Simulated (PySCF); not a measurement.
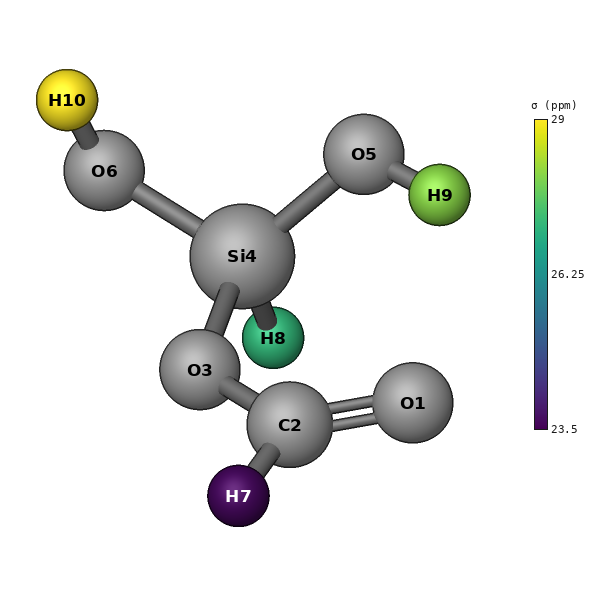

Atoms are coloured by their isotropic NMR shieldings (H only, the others grey). The computed structure is the end point of a GFN2-xTB optimisation. No frequency run is at hand to confirm it as a minimum. Properties computed with GIAO PBE0/pcSseg-1 NMR shielding, non-relativistic, gas phase (PySCF 2.14.0).

Question: Which H atom is the most shielded (lowest chemical shift)?

Answer: H10 (28.99 ppm).

Question: Which H atom is the least shielded (highest chemical shift)?

Answer: H7 (23.65 ppm).

Question: How wide is the range of H shifts?

Answer: 5.34 ppm.

List the isotropic NMR shieldings of the H atoms.

| atom | σ (ppm) |
| --- | --- |
| H7 | 23.65 |
| H8 | 27.13 |
| H9 | 28.02 |
| H10 | 28.99 |

The geometry is semi-empirical. Around Si such bond lengths and angles can be off by a tenth of an ångström or more and by several degrees, and values that hang on the shape move with them.

Run time: the PBE0/pcSseg-1 NMR shielding run behind this (10 atoms in its input) needed 11 s of wall time on one thread (processor not recorded).
